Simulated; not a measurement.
## C₃H₁₁NOSi: molecular dynamics (part 1 of 2)

- system: C₃H₁₁NOSi, SMILES CCO[SiH](C)N
- method: RKS B3LYP-D4/STO-3G

It belongs to a series of runs on one base structure; here: dynamics from the start. Figures and captions count atoms from 1; the log counts them from 0 in places.

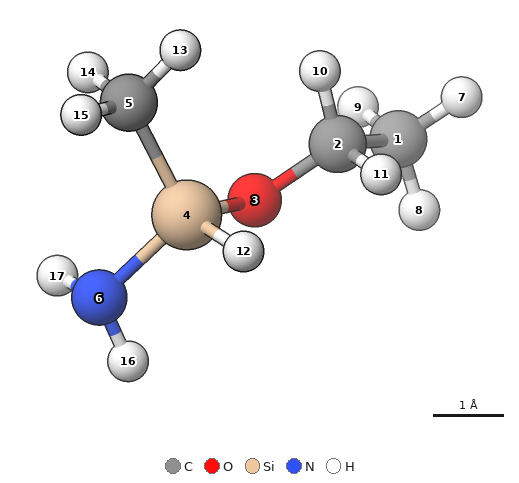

*The input geometry (ball-and-stick view, seen at a tilt; atoms are numbered from 1 in the order of the input).*

Input
```yaml
crystal:
  periodic: [false, false, false]
  atoms:
    - { symbol: C, position_ang: [2.158544, -1.704193, 0.552337] }
    - { symbol: C, position_ang: [1.380227, -0.39344, 0.218715] }
    - { symbol: O, position_ang: [-0.036298, -0.6206, 0.497803] }
    - { symbol: Si, position_ang: [-0.963571, 0.811078, 0.24752] }
    - { symbol: C, position_ang: [-1.073371, 1.252577, -1.572593] }
    - { symbol: "N", position_ang: [-2.589083, 0.514611, 0.852856] }
    - { symbol: H, position_ang: [3.232925, -1.571474, 0.352027] }
    - { symbol: H, position_ang: [2.025474, -1.966678, 1.612537] }
    - { symbol: H, position_ang: [1.783453, -2.535697, -0.062916] }
    - { symbol: H, position_ang: [1.56773, -0.132611, -0.851303] }
    - { symbol: H, position_ang: [1.806354, 0.440978, 0.828176] }
    - { symbol: H, position_ang: [-0.387192, 1.908382, 1.003133] }
    - { symbol: H, position_ang: [-0.091322, 1.518792, -1.982319] }
    - { symbol: H, position_ang: [-1.468219, 0.419347, -2.166852] }
    - { symbol: H, position_ang: [-1.739584, 2.112075, -1.717167] }
    - { symbol: H, position_ang: [-2.581558, 0.240213, 1.864962] }
    - { symbol: H, position_ang: [-3.043408, -0.293858, 0.363182] }
basis:
  gaussian: { orbitals: STO-3G }
hamiltonian:
  xc: b3lyp
  dispersion: d4
md:
  timestep: 0.5
  n_steps: 125
  ensemble: nvt_langevin
  temperature: 300.0
  initial_velocities: maxwell_boltzmann
  seed: 348228
  friction: 0.01
```

Machine: 1 thread of Arm Neoverse V1, 24 GiB of memory available, shared host.

Run as:
```bash
dft run input.yaml --threads 1 --pin off --max-ram 2048MiB --backend cpu --events-out ev --progress --plain --runs-dir out
```

The program's output
```
Engine: dft, aarch64-unknown-linux-gnu
Functional definition: B3LYP
  parameter a0 = 0.2
  parameter ax = 0.72
  parameter ac = 0.81
  exchange = (1 - a0 - ax)*slater_x + ax*b88_x + a0*exact_x
  correlation = (1 - ac)*vwn_rpa_c + ac*lyp_c
660 factors; integrals over basis functions are off by at most 1.3e-5 eV
mean field evaluation 1: about -14525.9277 eV, gradient 2.9e1 eV
mean field evaluation 2: about -14525.5864 eV, gradient 3.3e1 eV
mean field evaluation 4: about -14528.6218 eV, gradient 1.2e0 eV
mean field evaluation 8: about -14528.5449 eV, gradient 3.5e-2 eV
mean field -14528.54489716 eV, -533.9141771693 hartree, gradient 1.0e-5 eV, S^2 0.000000; 0 other end points of the search recorded, 0 dependent functions left out
the calculation of the forces begins
reference -14528.54514387 eV, -533.9141862355 hartree; 29, 29 occupied and 16, 16 virtual orbitals, 660 factors
md step     0: t =     0.00 fs  T =   282.4 K  F+E_penalty+E_count = -14529.08413802 eV  E_kin = 0.620448 eV  (22 SCF iters)
these checks for a lower state are left out or cut short: starts, cluster_reference, orbital_swaps, neighbouring_geometries, increment
660 factors; integrals over basis functions are off by at most 1.3e-5 eV
mean field evaluation 16: about -14528.6097 eV, gradient 1.7e-3 eV
mean field -14528.52675465 eV, -533.9135104443 hartree, gradient 2.1e-5 eV, S^2 0.000000; 0 other end points of the search recorded, 0 dependent functions left out
the calculation of the forces begins
reference -14528.52700136 eV, -533.9135195106 hartree; 29, 29 occupied and 16, 16 virtual orbitals, 660 factors
md step     1: t =     0.50 fs  T =   280.1 K  F+E_penalty+E_count = -14529.06554296 eV  E_kin = 0.615595 eV  (26 SCF iters, 3 dispersion substeps)
[... from here on the SCF iterations and repeated set-up lines of each step are left out, up to the last step ...]
md step     2: t =     1.00 fs  T =   265.4 K  F+E_penalty+E_count = -14529.01448399 eV  E_kin = 0.583283 eV  (26 SCF iters, 3 dispersion substeps)
md step     3: t =     1.50 fs  T =   255.1 K  F+E_penalty+E_count = -14528.94438553 eV  E_kin = 0.560659 eV  (26 SCF iters, 3 dispersion substeps)
md step     4: t =     2.00 fs  T =   215.3 K  F+E_penalty+E_count = -14528.87610779 eV  E_kin = 0.473061 eV  (26 SCF iters, 3 dispersion substeps)
md step     5: t =     2.50 fs  T =   197.2 K  F+E_penalty+E_count = -14528.82925012 eV  E_kin = 0.433320 eV  (26 SCF iters, 3 dispersion substeps)
md step     6: t =     3.00 fs  T =   182.0 K  F+E_penalty+E_count = -14528.80842892 eV  E_kin = 0.399917 eV  (26 SCF iters, 3 dispersion substeps)
md step     7: t =     3.50 fs  T =   177.1 K  F+E_penalty+E_count = -14528.80857676 eV  E_kin = 0.389249 eV  (26 SCF iters, 3 dispersion substeps)
md step     8: t =     4.00 fs  T =   194.5 K  F+E_penalty+E_count = -14528.81795205 eV  E_kin = 0.427464 eV  (26 SCF iters, 3 dispersion substeps)
md step     9: t =     4.50 fs  T =   197.9 K  F+E_penalty+E_count = -14528.82082879 eV  E_kin = 0.434972 eV  (26 SCF iters, 3 dispersion substeps)
md step    10: t =     5.00 fs  T =   192.1 K  F+E_penalty+E_count = -14528.80748605 eV  E_kin = 0.422174 eV  (26 SCF iters, 3 dispersion substeps)
md step    11: t =     5.50 fs  T =   171.5 K  F+E_penalty+E_count = -14528.77605831 eV  E_kin = 0.376938 eV  (26 SCF iters, 3 dispersion substeps)
md step    12: t =     6.00 fs  T =   154.3 K  F+E_penalty+E_count = -14528.73137361 eV  E_kin = 0.338964 eV  (26 SCF iters, 3 dispersion substeps)
md step    13: t =     6.50 fs  T =   141.7 K  F+E_penalty+E_count = -14528.68622124 eV  E_kin = 0.311456 eV  (26 SCF iters, 3 dispersion substeps)
md step    14: t =     7.00 fs  T =   119.9 K  F+E_penalty+E_count = -14528.65555854 eV  E_kin = 0.263506 eV  (26 SCF iters, 3 dispersion substeps)
md step    15: t =     7.50 fs  T =   116.1 K  F+E_penalty+E_count = -14528.65232681 eV  E_kin = 0.255158 eV  (19 SCF iters, 3 dispersion substeps)
md step    16: t =     8.00 fs  T =   140.5 K  F+E_penalty+E_count = -14528.68232394 eV  E_kin = 0.308752 eV  (20 SCF iters, 3 dispersion substeps)
md step    17: t =     8.50 fs  T =   157.3 K  F+E_penalty+E_count = -14528.73340415 eV  E_kin = 0.345553 eV  (23 SCF iters, 3 dispersion substeps)
md step    18: t =     9.00 fs  T =   170.6 K  F+E_penalty+E_count = -14528.78356084 eV  E_kin = 0.374824 eV  (26 SCF iters, 3 dispersion substeps)
md step    19: t =     9.50 fs  T =   185.4 K  F+E_penalty+E_count = -14528.81870705 eV  E_kin = 0.407306 eV  (26 SCF iters, 3 dispersion substeps)
md step    20: t =    10.00 fs  T =   186.5 K  F+E_penalty+E_count = -14528.83120583 eV  E_kin = 0.409818 eV  (26 SCF iters, 3 dispersion substeps)
md step    21: t =    10.50 fs  T =   188.0 K  F+E_penalty+E_count = -14528.82349216 eV  E_kin = 0.413130 eV  (26 SCF iters, 3 dispersion substeps)
md step    22: t =    11.00 fs  T =   180.3 K  F+E_penalty+E_count = -14528.80558280 eV  E_kin = 0.396100 eV  (26 SCF iters, 3 dispersion substeps)
md step    23: t =    11.50 fs  T =   172.3 K  F+E_penalty+E_count = -14528.78619293 eV  E_kin = 0.378542 eV  (26 SCF iters, 3 dispersion substeps)
md step    24: t =    12.00 fs  T =   166.7 K  F+E_penalty+E_count = -14528.77372319 eV  E_kin = 0.366277 eV  (26 SCF iters, 3 dispersion substeps)
md step    25: t =    12.50 fs  T =   163.4 K  F+E_penalty+E_count = -14528.77195430 eV  E_kin = 0.358972 eV  (25 SCF iters, 3 dispersion substeps)
md step    26: t =    13.00 fs  T =   174.7 K  F+E_penalty+E_count = -14528.78129106 eV  E_kin = 0.383831 eV  (26 SCF iters, 3 dispersion substeps)
md step    27: t =    13.50 fs  T =   193.3 K  F+E_penalty+E_count = -14528.79692052 eV  E_kin = 0.424759 eV  (26 SCF iters, 3 dispersion substeps)
md step    28: t =    14.00 fs  T =   202.2 K  F+E_penalty+E_count = -14528.81179859 eV  E_kin = 0.444273 eV  (26 SCF iters, 3 dispersion substeps)
md step    29: t =    14.50 fs  T =   202.6 K  F+E_penalty+E_count = -14528.81819150 eV  E_kin = 0.445233 eV  (26 SCF iters, 3 dispersion substeps)
md step    30: t =    15.00 fs  T =   206.5 K  F+E_penalty+E_count = -14528.80892823 eV  E_kin = 0.453835 eV  (26 SCF iters, 3 dispersion substeps)
md step    31: t =    15.50 fs  T =   196.8 K  F+E_penalty+E_count = -14528.78435070 eV  E_kin = 0.432518 eV  (26 SCF iters, 3 dispersion substeps)
md step    32: t =    16.00 fs  T =   181.0 K  F+E_penalty+E_count = -14528.75071695 eV  E_kin = 0.397788 eV  (26 SCF iters, 3 dispersion substeps)
md step    33: t =    16.50 fs  T =   168.5 K  F+E_penalty+E_count = -14528.72131449 eV  E_kin = 0.370293 eV  (26 SCF iters, 3 dispersion substeps)
md step    34: t =    17.00 fs  T =   168.9 K  F+E_penalty+E_count = -14528.71059246 eV  E_kin = 0.371240 eV  (26 SCF iters, 3 dispersion substeps)
md step    35: t =    17.50 fs  T =   194.9 K  F+E_penalty+E_count = -14528.72497839 eV  E_kin = 0.428311 eV  (23 SCF iters, 3 dispersion substeps)
md step    36: t =    18.00 fs  T =   209.2 K  F+E_penalty+E_count = -14528.75668559 eV  E_kin = 0.459737 eV  (26 SCF iters, 3 dispersion substeps)
md step    37: t =    18.50 fs  T =   225.5 K  F+E_penalty+E_count = -14528.79293586 eV  E_kin = 0.495442 eV  (26 SCF iters, 3 dispersion substeps)
md step    38: t =    19.00 fs  T =   237.1 K  F+E_penalty+E_count = -14528.82301288 eV  E_kin = 0.521071 eV  (26 SCF iters, 3 dispersion substeps)
md step    39: t =    19.50 fs  T =   248.8 K  F+E_penalty+E_count = -14528.83471985 eV  E_kin = 0.546778 eV  (26 SCF iters, 3 dispersion substeps)
md step    40: t =    20.00 fs  T =   246.0 K  F+E_penalty+E_count = -14528.82430212 eV  E_kin = 0.540597 eV  (26 SCF iters, 3 dispersion substeps)
md step    41: t =    20.50 fs  T =   224.0 K  F+E_penalty+E_count = -14528.79809421 eV  E_kin = 0.492217 eV  (26 SCF iters, 3 dispersion substeps)
md step    42: t =    21.00 fs  T =   201.5 K  F+E_penalty+E_count = -14528.76515837 eV  E_kin = 0.442687 eV  (26 SCF iters, 3 dispersion substeps)
md step    43: t =    21.50 fs  T =   191.1 K  F+E_penalty+E_count = -14528.73618275 eV  E_kin = 0.419978 eV  (26 SCF iters, 3 dispersion substeps)
md step    44: t =    22.00 fs  T =   177.6 K  F+E_penalty+E_count = -14528.71885540 eV  E_kin = 0.390285 eV  (26 SCF iters, 3 dispersion substeps)
md step    45: t =    22.50 fs  T =   185.5 K  F+E_penalty+E_count = -14528.71433206 eV  E_kin = 0.407682 eV  (26 SCF iters, 3 dispersion substeps)
md step    46: t =    23.00 fs  T =   189.2 K  F+E_penalty+E_count = -14528.71729940 eV  E_kin = 0.415781 eV  (26 SCF iters, 3 dispersion substeps)
md step    47: t =    23.50 fs  T =   184.3 K  F+E_penalty+E_count = -14528.72034598 eV  E_kin = 0.404878 eV  (26 SCF iters, 3 dispersion substeps)
md step    48: t =    24.00 fs  T =   167.6 K  F+E_penalty+E_count = -14528.71801188 eV  E_kin = 0.368251 eV  (26 SCF iters, 3 dispersion substeps)
md step    49: t =    24.50 fs  T =   169.6 K  F+E_penalty+E_count = -14528.70689975 eV  E_kin = 0.372768 eV  (26 SCF iters, 3 dispersion substeps)
md step    50: t =    25.00 fs  T =   171.7 K  F+E_penalty+E_count = -14528.68584158 eV  E_kin = 0.377192 eV  (26 SCF iters, 3 dispersion substeps)
md step    51: t =    25.50 fs  T =   161.0 K  F+E_penalty+E_count = -14528.66239603 eV  E_kin = 0.353826 eV  (26 SCF iters, 3 dispersion substeps)
md step    52: t =    26.00 fs  T =   157.1 K  F+E_penalty+E_count = -14528.64651889 eV  E_kin = 0.345241 eV  (26 SCF iters, 3 dispersion substeps)
md step    53: t =    26.50 fs  T =   154.3 K  F+E_penalty+E_count = -14528.64414531 eV  E_kin = 0.338966 eV  (22 SCF iters, 3 dispersion substeps)
md step    54: t =    27.00 fs  T =   160.4 K  F+E_penalty+E_count = -14528.65566561 eV  E_kin = 0.352375 eV  (26 SCF iters, 3 dispersion substeps)
md step    55: t =    27.50 fs  T =   168.0 K  F+E_penalty+E_count = -14528.67457347 eV  E_kin = 0.369161 eV  (26 SCF iters, 3 dispersion substeps)
md step    56: t =    28.00 fs  T =   176.7 K  F+E_penalty+E_count = -14528.69642427 eV  E_kin = 0.388188 eV  (26 SCF iters, 3 dispersion substeps)
md step    57: t =    28.50 fs  T =   182.2 K  F+E_penalty+E_count = -14528.71509689 eV  E_kin = 0.400439 eV  (26 SCF iters, 3 dispersion substeps)
md step    58: t =    29.00 fs  T =   178.7 K  F+E_penalty+E_count = -14528.72555561 eV  E_kin = 0.392572 eV  (26 SCF iters, 3 dispersion substeps)
md step    59: t =    29.50 fs  T =   180.1 K  F+E_penalty+E_count = -14528.72784491 eV  E_kin = 0.395716 eV  (26 SCF iters, 3 dispersion substeps)
md step    60: t =    30.00 fs  T =   176.6 K  F+E_penalty+E_count = -14528.72618008 eV  E_kin = 0.388155 eV  (26 SCF iters, 3 dispersion substeps)
md step    61: t =    30.50 fs  T =   179.2 K  F+E_penalty+E_count = -14528.72451138 eV  E_kin = 0.393852 eV  (20 SCF iters, 3 dispersion substeps)
md step    62: t =    31.00 fs  T =   178.4 K  F+E_penalty+E_count = -14528.72757576 eV  E_kin = 0.392129 eV  (20 SCF iters, 3 dispersion substeps)
md step    63: t =    31.50 fs  T =   167.6 K  F+E_penalty+E_count = -14528.73774196 eV  E_kin = 0.368269 eV  (20 SCF iters, 3 dispersion substeps)
md step    64: t =    32.00 fs  T =   173.7 K  F+E_penalty+E_count = -14528.75241926 eV  E_kin = 0.381794 eV  (25 SCF iters, 3 dispersion substeps)
md step    65: t =    32.50 fs  T =   180.2 K  F+E_penalty+E_count = -14528.76616522 eV  E_kin = 0.395889 eV  (25 SCF iters, 3 dispersion substeps)
md step    66: t =    33.00 fs  T =   178.6 K  F+E_penalty+E_count = -14528.77478356 eV  E_kin = 0.392424 eV  (25 SCF iters, 3 dispersion substeps)
md step    67: t =    33.50 fs  T =   179.1 K  F+E_penalty+E_count = -14528.77761855 eV  E_kin = 0.393647 eV  (25 SCF iters, 3 dispersion substeps)
md step    68: t =    34.00 fs  T =   176.7 K  F+E_penalty+E_count = -14528.77542467 eV  E_kin = 0.388320 eV  (25 SCF iters, 3 dispersion substeps)
md step    69: t =    34.50 fs  T =   169.1 K  F+E_penalty+E_count = -14528.76885740 eV  E_kin = 0.371474 eV  (25 SCF iters, 3 dispersion substeps)
md step    70: t =    35.00 fs  T =   152.1 K  F+E_penalty+E_count = -14528.76369544 eV  E_kin = 0.334229 eV  (25 SCF iters, 3 dispersion substeps)
md step    71: t =    35.50 fs  T =   142.8 K  F+E_penalty+E_count = -14528.76573587 eV  E_kin = 0.313826 eV  (20 SCF iters, 3 dispersion substeps)
md step    72: t =    36.00 fs  T =   147.3 K  F+E_penalty+E_count = -14528.77773795 eV  E_kin = 0.323683 eV  (23 SCF iters, 3 dispersion substeps)
md step    73: t =    36.50 fs  T =   166.7 K  F+E_penalty+E_count = -14528.79752397 eV  E_kin = 0.366307 eV  (26 SCF iters, 3 dispersion substeps)
md step    74: t =    37.00 fs  T =   171.6 K  F+E_penalty+E_count = -14528.81650670 eV  E_kin = 0.377070 eV  (26 SCF iters, 3 dispersion substeps)
md step    75: t =    37.50 fs  T =   172.8 K  F+E_penalty+E_count = -14528.82794434 eV  E_kin = 0.379672 eV  (26 SCF iters, 3 dispersion substeps)
md step    76: t =    38.00 fs  T =   176.9 K  F+E_penalty+E_count = -14528.82646240 eV  E_kin = 0.388642 eV  (26 SCF iters, 3 dispersion substeps)
md step    77: t =    38.50 fs  T =   173.0 K  F+E_penalty+E_count = -14528.81110974 eV  E_kin = 0.380067 eV  (26 SCF iters, 3 dispersion substeps)
md step    78: t =    39.00 fs  T =   165.9 K  F+E_penalty+E_count = -14528.78992914 eV  E_kin = 0.364509 eV  (26 SCF iters, 3 dispersion substeps)
md step    79: t =    39.50 fs  T =   159.8 K  F+E_penalty+E_count = -14528.77112918 eV  E_kin = 0.351248 eV  (26 SCF iters, 3 dispersion substeps)
md step    80: t =    40.00 fs  T =   166.0 K  F+E_penalty+E_count = -14528.75840793 eV  E_kin = 0.364728 eV  (20 SCF iters, 3 dispersion substeps)
md step    81: t =    40.50 fs  T =   172.2 K  F+E_penalty+E_count = -14528.75251254 eV  E_kin = 0.378417 eV  (25 SCF iters, 3 dispersion substeps)
md step    82: t =    41.00 fs  T =   189.2 K  F+E_penalty+E_count = -14528.75715492 eV  E_kin = 0.415814 eV  (25 SCF iters, 3 dispersion substeps)
md step    83: t =    41.50 fs  T =   203.0 K  F+E_penalty+E_count = -14528.77054813 eV  E_kin = 0.446058 eV  (25 SCF iters, 3 dispersion substeps)
md step    84: t =    42.00 fs  T =   213.2 K  F+E_penalty+E_count = -14528.78709025 eV  E_kin = 0.468494 eV  (25 SCF iters, 3 dispersion substeps)
md step    85: t =    42.50 fs  T =   220.1 K  F+E_penalty+E_count = -14528.79774897 eV  E_kin = 0.483705 eV  (25 SCF iters, 3 dispersion substeps)
md step    86: t =    43.00 fs  T =   218.2 K  F+E_penalty+E_count = -14528.79833704 eV  E_kin = 0.479506 eV  (26 SCF iters, 3 dispersion substeps)
md step    87: t =    43.50 fs  T =   224.8 K  F+E_penalty+E_count = -14528.79006330 eV  E_kin = 0.494073 eV  (26 SCF iters, 3 dispersion substeps)
md step    88: t =    44.00 fs  T =   219.8 K  F+E_penalty+E_count = -14528.77716206 eV  E_kin = 0.483068 eV  (26 SCF iters, 3 dispersion substeps)
md step    89: t =    44.50 fs  T =   208.5 K  F+E_penalty+E_count = -14528.76828574 eV  E_kin = 0.458072 eV  (26 SCF iters, 3 dispersion substeps)
md step    90: t =    45.00 fs  T =   194.8 K  F+E_penalty+E_count = -14528.77018530 eV  E_kin = 0.428117 eV  (26 SCF iters, 3 dispersion substeps)
md step    91: t =    45.50 fs  T =   192.9 K  F+E_penalty+E_count = -14528.78431377 eV  E_kin = 0.423862 eV  (23 SCF iters, 3 dispersion substeps)
md step    92: t =    46.00 fs  T =   199.3 K  F+E_penalty+E_count = -14528.80617653 eV  E_kin = 0.437983 eV  (26 SCF iters, 3 dispersion substeps)
md step    93: t =    46.50 fs  T =   206.8 K  F+E_penalty+E_count = -14528.82774094 eV  E_kin = 0.454486 eV  (26 SCF iters, 3 dispersion substeps)
md step    94: t =    47.00 fs  T =   211.4 K  F+E_penalty+E_count = -14528.83941285 eV  E_kin = 0.464536 eV  (26 SCF iters, 3 dispersion substeps)
md step    95: t =    47.50 fs  T =   208.7 K  F+E_penalty+E_count = -14528.83627949 eV  E_kin = 0.458507 eV  (26 SCF iters, 3 dispersion substeps)
md step    96: t =    48.00 fs  T =   211.6 K  F+E_penalty+E_count = -14528.82233723 eV  E_kin = 0.464978 eV  (26 SCF iters, 3 dispersion substeps)
md step    97: t =    48.50 fs  T =   206.9 K  F+E_penalty+E_count = -14528.80335517 eV  E_kin = 0.454668 eV  (26 SCF iters, 3 dispersion substeps)
md step    98: t =    49.00 fs  T =   193.5 K  F+E_penalty+E_count = -14528.78558641 eV  E_kin = 0.425270 eV  (26 SCF iters, 3 dispersion substeps)
md step    99: t =    49.50 fs  T =   197.7 K  F+E_penalty+E_count = -14528.77644836 eV  E_kin = 0.434466 eV  (26 SCF iters, 3 dispersion substeps)
md step   100: t =    50.00 fs  T =   189.6 K  F+E_penalty+E_count = -14528.77703542 eV  E_kin = 0.416644 eV  (26 SCF iters, 3 dispersion substeps)
md step   101: t =    50.50 fs  T =   190.9 K  F+E_penalty+E_count = -14528.78436275 eV  E_kin = 0.419407 eV  (26 SCF iters, 3 dispersion substeps)
md step   102: t =    51.00 fs  T =   190.6 K  F+E_penalty+E_count = -14528.79506490 eV  E_kin = 0.418778 eV  (26 SCF iters, 3 dispersion substeps)
md step   103: t =    51.50 fs  T =   205.9 K  F+E_penalty+E_count = -14528.80039194 eV  E_kin = 0.452485 eV  (26 SCF iters, 3 dispersion substeps)
```

Cost: the B3LYP-D4/STO-3G dynamics run behind this (17 atoms in its input) needed 8.5 min (wall time) on one thread of Arm Neoverse V1. The machine was shared, and the program was a development build.
